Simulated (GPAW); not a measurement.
# VBr3 monolayer: work function by functional and basis

Aim: the work function of both faces of VBr3 monolayer, and its spread over functionals and bases.

Calculated with GPAW 26.7.0; GPAW, PAW setups; layer in a repeated cell with vacuum, relaxation of atoms and in-plane cell, in the first sound run; inputs show where later runs differ.

## (1) The starting structure

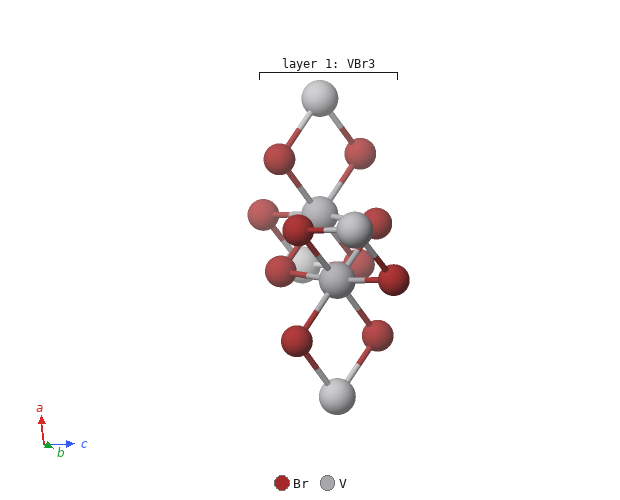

The cell as given, from the side, with the c axis across the page (bromine red, vanadium grey). Some periodic images of atoms are drawn too.

The cell holds 8 atoms: 6 Br and 2 V. Cell: a = 6.757 Å, b = 6.757 Å, c = 21.081 Å, α = 90.0°, β = 90.0°, γ = 120.0°. Vacuum lies along c.

Coordinates:

```cif
data_structure
_symmetry_space_group_name_H-M 'P 1'
_symmetry_Int_Tables_number 1
_cell_length_a 6.7572
_cell_length_b 6.7572
_cell_length_c 21.0813
_cell_angle_alpha 90.000
_cell_angle_beta 90.000
_cell_angle_gamma 120.000
_cell_volume 833.62
loop_
_atom_site_label
_atom_site_type_symbol
_atom_site_fract_x
_atom_site_fract_y
_atom_site_fract_z
_atom_site_occupancy
Br1 Br 0.64000 0.00000 0.42692 1
Br2 Br 0.00000 0.64000 0.42692 1
Br3 Br 0.36000 0.36000 0.42692 1
V4 V 0.33333 0.66667 0.50000 1
V5 V 0.66667 0.33333 0.50000 1
Br6 Br 0.36000 0.00000 0.57308 1
Br7 Br 0.00000 0.36000 0.57308 1
Br8 Br 0.64000 0.64000 0.57308 1
```

## (2) Relaxing the atoms

The atoms are relaxed first, since the surface dipole, and with it the work function, follows the positions of the outer layers.

File run.py:

```python
import json
import numpy as np
from ase import Atoms
from ase.filters import FrechetCellFilter
from ase.optimize import BFGS
from gpaw import GPAW, PW

slab = Atoms(
    ['Br', 'Br', 'Br', 'V', 'V', 'Br', 'Br', 'Br'],
    positions=[
        [4.32464, 0.00000, 9.00000],
        [-2.16232, 3.74525, 9.00000],
        [1.21630, 2.10670, 9.00000],
        [-0.00000, 3.90130, 10.54065],
        [3.37863, 1.95065, 10.54065],
        [2.43261, 0.00000, 12.08131],
        [-1.21630, 2.10670, 12.08131],
        [2.16232, 3.74525, 12.08131]],
    cell=[[6.75725, 0.0, 0.0], [-3.37862, 5.85195, 0.0], [0.0, 0.0, 21.0813]],
    pbc=[True, True, True],
    magmoms=[0.0, 0.0, 0.0, 1.0, 1.0, 0.0, 0.0, 0.0])

slab.calc = GPAW(mode=PW(600), xc='PBE', kpts={'size': (6, 6, 1), 'gamma': True},
                 occupations={'name': 'fermi-dirac', 'width': 0.05}, nbands='160%',
                 convergence={'density': 1e-05}, maxiter=200,
                 symmetry={'tolerance': 1e-3}, txt='slab.txt')
result = {}
# The in-plane cell is free; stress needs a cell that repeats along all three vectors
path = []
opt = BFGS(FrechetCellFilter(slab, mask=[1, 1, 0, 0, 0, 1]), maxstep=0.2)
opt.attach(lambda: path.append((slab.get_potential_energy(), slab.positions.tolist(), slab.get_forces().tolist())))
result['relaxed'] = bool(opt.run(fmax=0.02, steps=45))
result['path'] = path
result['cell'] = slab.cell.tolist()
print('in-plane lattice', slab.cell.cellpar().round(4)[[0, 1, 5]])
energy = slab.get_potential_energy()
fermi = slab.calc.get_fermi_level()
v = slab.calc.get_electrostatic_potential().mean((0, 1)) - fermi
n = slab.calc.get_pseudo_density().mean((0, 1))
L = slab.cell[2, 2]
z = np.arange(len(v)) * L / len(v)
low, high = slab.positions[:, 2].min(), slab.positions[:, 2].max()
below, above = np.interp([low - 6.8, high + 6.8], z, v)
slopes = [np.interp(x, z, np.gradient(v, z)) for x in (low - 6.8, high + 6.8)]
eps = np.array([[slab.calc.get_eigenvalues(k, s) for k in range(len(slab.calc.get_ibz_k_points()))]
                for s in range(slab.calc.get_number_of_spins())]) - fermi
top, bottom = eps[eps < 0].max(), eps[eps > 0].min()
dipole = slab.get_dipole_moment()[2]
print(f'energy {energy:.4f} eV, Fermi level {fermi:.4f} eV, dipole {dipole:.5f} e A')
print(f'potential 6.8 A off the faces, from the Fermi level: lower {below:.4f} eV, upper {above:.4f} eV')
print(f'slope of the potential there: lower {slopes[0]:.5f}, upper {slopes[1]:.5f} eV/A')
print(f'nearest levels on the mesh: {top:.4f} and {bottom:.4f} eV')
print('magnetic moment', round(slab.get_magnetic_moment(), 3))
result.update(energy=energy, fermi=fermi, dipole=dipole, below=below, above=above, slopes=slopes, edges=[top, bottom],
              z=z.tolist(), v=v.tolist(), n=n.tolist(), positions=slab.positions.tolist(),
              forces=slab.get_forces(apply_constraint=False).tolist(), moments=slab.get_magnetic_moments().tolist())
json.dump(result, open('result.json', 'w'))
```

Started as:

```
> OMP_NUM_THREADS=1 OPENBLAS_NUM_THREADS=1 python run.py
```

The program printed:

```text
Step          Energy          fmax
BFGS:    0      -33.533327        0.907187
BFGS:    1      -33.620004        0.827207
BFGS:    2      -33.970461        0.326915
BFGS:    3      -33.998147        0.150040
BFGS:    4      -33.999946        0.113587
BFGS:    5      -34.001507        0.087730
BFGS:    6      -34.005566        0.101679
BFGS:    7      -34.010192        0.090456
BFGS:    8      -34.013126        0.045243
BFGS:    9      -34.013766        0.014176
in-plane lattice [  6.6091   6.6091 120.    ]
energy -33.9843 eV, Fermi level -3.2672 eV, dipole 0.00016 e A
potential 6.8 A off the faces, from the Fermi level: lower 5.6177 eV, upper 5.6175 eV
slope of the potential there: lower 0.00007, upper 0.00004 eV/A
nearest levels on the mesh: -0.0492 and 0.0117 eV
magnetic moment 4.0
```

Run time: 1.6 h. Hardware: 1 thread of Arm Neoverse V1, shared host; peak memory 1.9 GiB.

This step gave:

```
dipole along the normal                    : 1.59e-4 e·Å
levels nearest the Fermi level on the mesh : -0.04919, 0.01168 eV from the Fermi level
site moments                               : -0.04512, -0.04512, -0.04512, 1.890, 1.890, -0.04512, -0.04512, -0.04512 μB
sum of the site moments                    : 3.509 μB
```

The electrostatic potential energy of an electron (without an applied field's), less the Fermi level, planar mean by z:

| z (Å) | electrostatic potential energy of an electron (without an applied field's), less the Fermi level, planar mean (eV) |
| --- | --- |
| 0 | 5.62 |
| 2 | 5.62 |
| 4 | 5.62 |
| 6 | 5.62 |
| 8 | 4.17 |
| 10 | -1.67 |
| 12 | -11.5 |
| 14 | 5.54 |
| 16 | 5.62 |
| 18 | 5.62 |
| 20 | 5.62 |

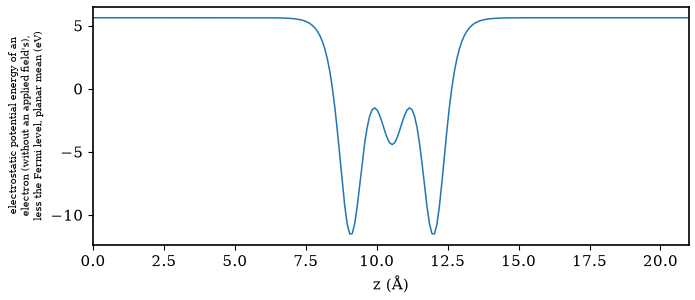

Electrostatic potential energy of an electron (without an applied field's), less the Fermi level, planar mean, plotted against z.

The pseudo valence density, planar mean oscillates, so the rows of the table below give means over windows of 2 Å about each position, cut where the curve ends. Its maxima inside the range that stand out by 2 % of the span (Å: e/Å³): 9.5: 0.354, 10.5: 0.827, 11.6: 0.354. Its minima: 9.8: 0.298, 11.2: 0.298.

Pseudo valence density, planar mean against z; means over each step:

| z (Å) | pseudo valence density, planar mean (e/Å³) |
| --- | --- |
| 4 | 1.1e-6 |
| 6 | 5.4e-4 |
| 8 | 0.130 |
| 10 | 0.459 |
| 12 | 0.292 |
| 14 | 0.0168 |
| 16 | 3.0e-5 |

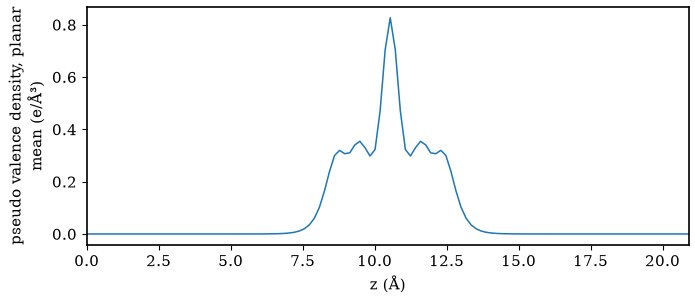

Pseudo valence density, planar mean, plotted against z.

Site moment by atom:

| atom | site moment (μB) |
| --- | --- |
| Br1 | -0.05 |
| Br2 | -0.05 |
| Br3 | -0.05 |
| V4 | 1.89 |
| V5 | 1.89 |
| Br6 | -0.05 |
| Br7 | -0.05 |
| Br8 | -0.05 |

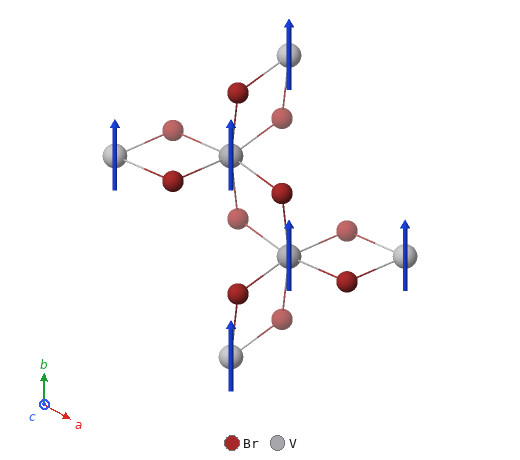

Site moment as arrows, the longest 1.89 μB. Up and down stand for the sign. Arrows give size and sign along the axis of quantisation, drawn up and down the page. Some periodic images of atoms are drawn too.

The relaxation lowered the energy of the cell by 0.498 eV (energies extrapolated to zero smearing; the optimiser's log prints free energies). The largest force left on a free atom is 0.014 eV/Å.

## (3) Plane waves, PBE

The work function is the vacuum plateau of the electrostatic potential less the Fermi level; a dipole layer lets the two faces have plateaus of their own.

This step: GPAW, PAW setups; slab in vacuum (GPAW 26.7.0).

The cell differs from the one that the last finished run ended in (c 21.081 → 20.929 Å).

File run.py:

```python
import json
import numpy as np
from ase import Atoms
from gpaw import GPAW, PW

slab = Atoms(
    ['Br', 'Br', 'Br', 'V', 'V', 'Br', 'Br', 'Br'],
    positions=[
        [4.14024, 0.00000, 9.00000],
        [-2.07012, 3.58556, 9.00000],
        [1.23444, 2.13813, 9.00000],
        [0.00000, 3.81579, 10.46471],
        [3.30458, 1.90789, 10.46471],
        [2.46890, 0.00000, 11.92943],
        [-1.23444, 2.13813, 11.92943],
        [2.07012, 3.58556, 11.92943]],
    cell=[[6.60914, 0.0, 0.0], [-3.30457, 5.72368, 0.0], [0.0, 0.0, 20.9294]],
    pbc=[True, True, False],
    magmoms=[0.0, 0.0, 0.0, 1.0, 1.0, 0.0, 0.0, 0.0])

slab.calc = GPAW(mode=PW(400), xc='PBE', kpts={'size': (6, 6, 1), 'gamma': True},
                 occupations={'name': 'fermi-dirac', 'width': 0.05}, nbands='160%',
                 convergence={'density': 1e-05}, maxiter=200,
                 poissonsolver={'dipolelayer': 'xy'},
                 symmetry={'tolerance': 1e-3}, txt='slab.txt')
result = {}
energy = slab.get_potential_energy()
fermi = slab.calc.get_fermi_level()
v = slab.calc.get_electrostatic_potential().mean((0, 1)) - fermi
n = slab.calc.get_pseudo_density().mean((0, 1))
L = slab.cell[2, 2]
z = np.arange(len(v)) * L / len(v)
low, high = slab.positions[:, 2].min(), slab.positions[:, 2].max()
below, above = np.interp([low - 6.8, high + 6.8], z, v)
slopes = [np.interp(x, z, np.gradient(v, z)) for x in (low - 6.8, high + 6.8)]
eps = np.array([[slab.calc.get_eigenvalues(k, s) for k in range(len(slab.calc.get_ibz_k_points()))]
                for s in range(slab.calc.get_number_of_spins())]) - fermi
top, bottom = eps[eps < 0].max(), eps[eps > 0].min()
dipole = slab.get_dipole_moment()[2]
print(f'energy {energy:.4f} eV, Fermi level {fermi:.4f} eV, dipole {dipole:.5f} e A')
print(f'potential 6.8 A off the faces, from the Fermi level: lower {below:.4f} eV, upper {above:.4f} eV')
print(f'slope of the potential there: lower {slopes[0]:.5f}, upper {slopes[1]:.5f} eV/A')
print(f'nearest levels on the mesh: {top:.4f} and {bottom:.4f} eV')
print('magnetic moment', round(slab.get_magnetic_moment(), 3))
result.update(energy=energy, fermi=fermi, dipole=dipole, below=below, above=above, slopes=slopes, edges=[top, bottom],
              z=z.tolist(), v=v.tolist(), n=n.tolist(), positions=slab.positions.tolist(),
              forces=slab.get_forces(apply_constraint=False).tolist(), moments=slab.get_magnetic_moments().tolist())
json.dump(result, open('result.json', 'w'))
```

The program printed:

```text
energy -33.9296 eV, Fermi level -3.2482 eV, dipole 0.00073 e A
potential 6.8 A off the faces, from the Fermi level: lower 5.6177 eV, upper 5.6138 eV
slope of the potential there: lower 0.00001, upper -0.00001 eV/A
nearest levels on the mesh: -0.0491 and 0.0116 eV
magnetic moment 4.0
```

Run time: 5.7 min. Hardware: 1 thread; peak memory 0.63 GiB.

This step gave:

| Item | Value |
| --- | --- |
| dipole along the normal | 7.25e-4 e·Å |
| levels nearest the Fermi level on the mesh | -0.04914, 0.01155 eV from the Fermi level |
| upper work function | 5.614 eV |
| lower work function | 5.618 eV |
| site moments | -0.04509, -0.04509, -0.04509, 1.888, 1.888, -0.04509, -0.04509, -0.04509 μB |
| sum of the site moments | 3.506 μB |

Table of electrostatic potential energy of an electron (without an applied field's), less the Fermi level, planar mean by z:

| z (Å) | electrostatic potential energy of an electron (without an applied field's), less the Fermi level, planar mean (eV) |
| --- | --- |
| 0 | 5.62 |
| 2 | 5.62 |
| 4 | 5.62 |
| 6 | 5.61 |
| 8 | 3.78 |
| 10 | -2.00 |
| 12 | -11.1 |
| 14 | 5.55 |
| 16 | 5.61 |
| 18 | 5.61 |
| 20 | 5.61 |

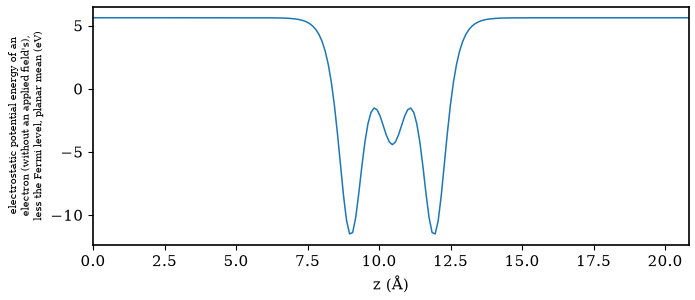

Electrostatic potential energy of an electron (without an applied field's), less the Fermi level, planar mean, plotted against z.

The pseudo valence density, planar mean oscillates, so the rows of the table below give means over windows of 2 Å about each position, cut where the curve ends. Its maxima inside the range that stand out by 2 % of the span (Å: e/Å³): 9.4: 0.355, 10.5: 0.827, 11.5: 0.355. Its minima: 9.8: 0.296, 11.1: 0.296.

The pseudo valence density, planar mean by z; means over each step:

| z (Å) | pseudo valence density, planar mean (e/Å³) |
| --- | --- |
| 4 | 1.4e-6 |
| 6 | 7.1e-4 |
| 8 | 0.142 |
| 10 | 0.460 |
| 12 | 0.282 |
| 14 | 0.0137 |
| 16 | 2.4e-5 |

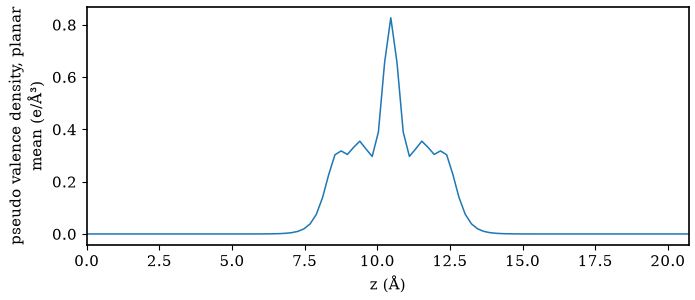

Pseudo valence density, planar mean against z.

The potential is flat to 1.3e-5 eV/Å where it is read, so the vacuum is wide enough.

## (4) Self-consistent run: xc = "LDA"

The same geometry under LDA, to see how far the functional moves the levels against the vacuum.

run.py: that of step 3 with these lines changed.

```diff
@@ -20,3 +20,3 @@
 
-slab.calc = GPAW(mode=PW(400), xc='PBE', kpts={'size': (6, 6, 1), 'gamma': True},
+slab.calc = GPAW(mode=PW(400), xc='LDA', kpts={'size': (6, 6, 1), 'gamma': True},
                  occupations={'name': 'fermi-dirac', 'width': 0.05}, nbands='160%',
```

The program printed:

```text
energy -37.7590 eV, Fermi level -3.3658 eV, dipole 0.00072 e A
potential 6.8 A off the faces, from the Fermi level: lower 5.7193 eV, upper 5.7154 eV
slope of the potential there: lower 0.00001, upper -0.00001 eV/A
nearest levels on the mesh: -0.0092 and 0.0013 eV
magnetic moment 4.0
```

It took 5.1 min on 1 thread; peak memory 0.59 GiB.

This step gave:

- dipole along the normal: 7.24e-4 e·Å
- levels nearest the Fermi level on the mesh: -0.009171, 0.001252 eV from the Fermi level
- upper work function: 5.715 eV
- lower work function: 5.719 eV
- site moments: -0.03802, -0.03802, -0.03802, 1.855, 1.855, -0.03802, -0.03802, -0.03802 μB
- sum of the site moments: 3.482 μB

The electrostatic potential energy of an electron (without an applied field's), less the Fermi level, planar mean by z:

| z (Å) | electrostatic potential energy of an electron (without an applied field's), less the Fermi level, planar mean (eV) |
| --- | --- |
| 0 | 5.72 |
| 2 | 5.72 |
| 4 | 5.72 |
| 6 | 5.72 |
| 8 | 3.88 |
| 10 | -1.80 |
| 12 | -10.9 |
| 14 | 5.66 |
| 16 | 5.72 |
| 18 | 5.72 |
| 20 | 5.72 |

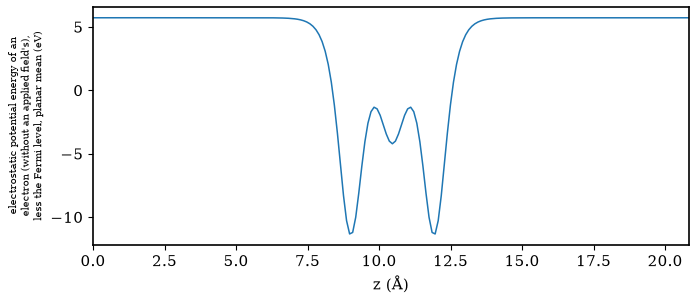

Electrostatic potential energy of an electron (without an applied field's), less the Fermi level, planar mean, plotted against z.

The pseudo valence density, planar mean oscillates, so the rows of the table below give means over windows of 2 Å about each position, cut where the curve ends. Its maxima inside the range that stand out by 2 % of the span (Å: e/Å³): 9.4: 0.354, 10.5: 0.827, 11.5: 0.354. Its minima: 9.8: 0.296, 11.1: 0.296.

Table of pseudo valence density, planar mean by z; means over each step:

| z (Å) | pseudo valence density, planar mean (e/Å³) |
| --- | --- |
| 4 | 1.3e-6 |
| 6 | 7.0e-4 |
| 8 | 0.142 |
| 10 | 0.460 |
| 12 | 0.282 |
| 14 | 0.0137 |
| 16 | 2.2e-5 |

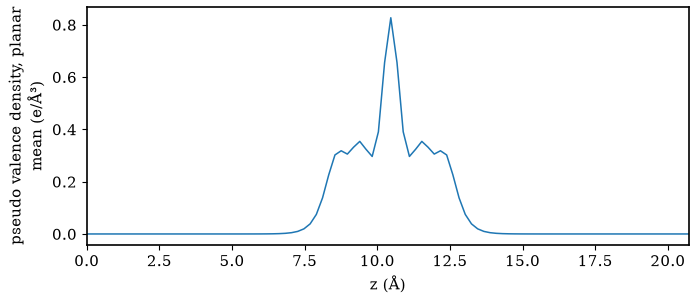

Pseudo valence density, planar mean, plotted against z.

Force by atom:

| atom | x (eV/Å) | y (eV/Å) | z (eV/Å) | size |
| --- | --- | --- | --- | --- |
| Br1 | -0.217 | 0.000 | 0.501 | 0.547 |
| Br2 | 0.109 | -0.188 | 0.501 | 0.547 |
| Br3 | 0.109 | 0.188 | 0.501 | 0.547 |
| V4 | 0.000 | 0.000 | 0.000 | 0.000 |
| V5 | 0.000 | 0.000 | 0.000 | 0.000 |
| Br6 | 0.217 | 0.000 | -0.501 | 0.547 |
| Br7 | -0.109 | 0.188 | -0.501 | 0.547 |
| Br8 | -0.109 | -0.188 | -0.501 | 0.547 |

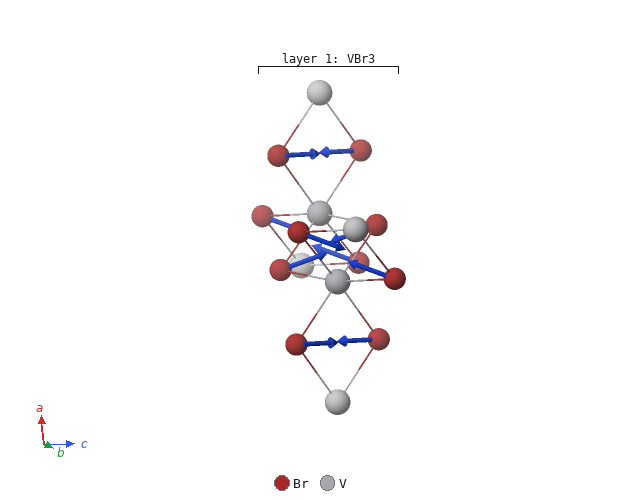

Force as arrows, the longest 0.547 eV/Å. Some periodic images of atoms are drawn too.

The upper face's work function is 5.715 eV, against 5.614 eV in the first plane-wave PBE run at this geometry.

## (5) Self-consistent run: xc = "RPBE"

The same geometry under RPBE, to see how far the functional moves the levels against the vacuum.

run.py: that of step 4 with these lines changed.

```diff
@@ -20,3 +20,3 @@
 
-slab.calc = GPAW(mode=PW(400), xc='LDA', kpts={'size': (6, 6, 1), 'gamma': True},
+slab.calc = GPAW(mode=PW(400), xc='RPBE', kpts={'size': (6, 6, 1), 'gamma': True},
                  occupations={'name': 'fermi-dirac', 'width': 0.05}, nbands='160%',
```

The program printed:

```text
energy -31.9060 eV, Fermi level -3.1944 eV, dipole 0.00073 e A
potential 6.8 A off the faces, from the Fermi level: lower 5.5706 eV, upper 5.5667 eV
slope of the potential there: lower 0.00001, upper -0.00001 eV/A
nearest levels on the mesh: -0.0581 and 0.0141 eV
magnetic moment 4.0
```

The job ended after 5.7 min (1 thread; peak memory 0.63 GiB).

This step gave:

- dipole along the normal: 7.26e-4 e·Å
- levels nearest the Fermi level on the mesh: -0.05805, 0.01406 eV from the Fermi level
- upper work function: 5.567 eV
- lower work function: 5.571 eV
- site moments: -0.05131, -0.05131, -0.05131, 1.910, 1.910, -0.05131, -0.05131, -0.05131 μB
- sum of the site moments: 3.513 μB

The upper face's work function is 5.567 eV, against 5.614 eV in the first plane-wave PBE run at this geometry.

## (6) OptPBE vdW: xc = "optPBE-vdW"

The same geometry under optPBE-vdW, to see how far the functional moves the levels against the vacuum (the van der Waals functionals take revPBE setups).

run.py: that of step 5 with these lines changed.

```diff
@@ -20,3 +20,3 @@
 
-slab.calc = GPAW(mode=PW(400), xc='RPBE', kpts={'size': (6, 6, 1), 'gamma': True},
+slab.calc = GPAW(mode=PW(400), xc='optPBE-vdW', kpts={'size': (6, 6, 1), 'gamma': True},
                  occupations={'name': 'fermi-dirac', 'width': 0.05}, nbands='160%',
```

The program printed:

```text
energy -122.0158 eV, Fermi level -3.4545 eV, dipole 0.00073 e A
potential 6.8 A off the faces, from the Fermi level: lower 5.8612 eV, upper 5.8573 eV
slope of the potential there: lower 0.00001, upper -0.00001 eV/A
nearest levels on the mesh: -0.0579 and 0.0185 eV
magnetic moment 4.0
```

It took 6.5 min on 1 thread; peak memory 1.1 GiB.

Numbers from this step:

* dipole along the normal: 7.25e-4 e·Å
* levels nearest the Fermi level on the mesh: -0.05789, 0.01846 eV from the Fermi level
* upper work function: 5.857 eV
* lower work function: 5.861 eV
* site moments: -0.04469, -0.04469, -0.04469, 1.900, 1.900, -0.04469, -0.04469, -0.04469 μB
* sum of the site moments: 3.532 μB

The electrostatic potential energy of an electron (without an applied field's), less the Fermi level, planar mean by z:

| z (Å) | electrostatic potential energy of an electron (without an applied field's), less the Fermi level, planar mean (eV) |
| --- | --- |
| 0 | 5.86 |
| 2 | 5.86 |
| 4 | 5.86 |
| 6 | 5.86 |
| 8 | 3.95 |
| 10 | -1.93 |
| 12 | -11.0 |
| 14 | 5.78 |
| 16 | 5.86 |
| 18 | 5.86 |
| 20 | 5.86 |

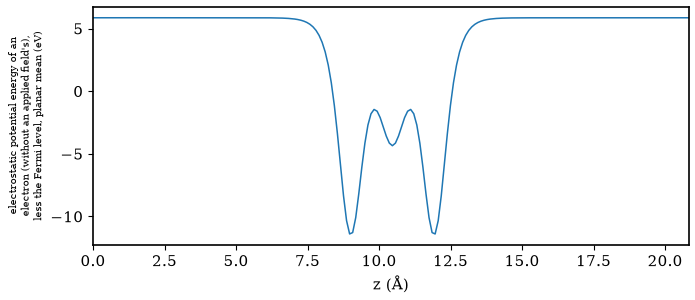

Electrostatic potential energy of an electron (without an applied field's), less the Fermi level, planar mean, plotted against z.

The upper face's work function is 5.857 eV, against 5.614 eV in the first plane-wave PBE run at this geometry.

(Part 1 of 2 ends here.)

[Logs are printed without paths, hosts, clocks, repeated set-up lines and the standing remarks that a program may print on its own settings, such as how far it seeks lower states.]

[Hosts, paths, dates, database ids (printed as entryN), source tags and the programs' standing remarks are cut or masked in the printed files.]
